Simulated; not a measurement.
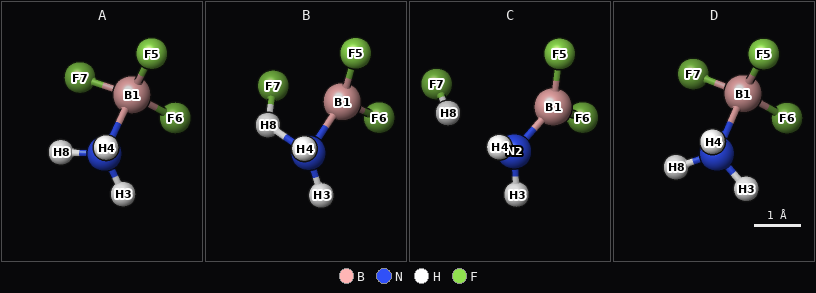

4 geometries from a converged minimum-energy path of BNH3F3, shuffled. A ball-and-stick model, seen from a free direction.

Level of theory: RHF/def2-SVP. Settings: 5 movable images; climbing image; force threshold 0.03 eV/Å; iteration limit 60; starting path through a guess of the saddle point.

Which of them lies highest in energy?

Answer. B. In order along the path, whose images run from 0 to 6: C (image 1, +0.5 kcal/mol), B (image 3, +22.4 kcal/mol), A (image 5, −24.0 kcal/mol), D (image 6, −26.0 kcal/mol). Breaking: F7–H8 (0.91 → 1.10 at the top → 2.42 Å). Forming: B1–F7 (3.28 → 1.72 at the top → 1.36 Å), N2–H8 (2.01 → 1.33 at the top → 1.01 Å).

Limits of the set-up: Hartree-Fock leaves out electron correlation.

Of two timed runs behind this, the shorter needed 51 s of wall time and the longer 1.7 min, on one thread of Arm Neoverse V2. The hosts were shared, and the program was a development build.
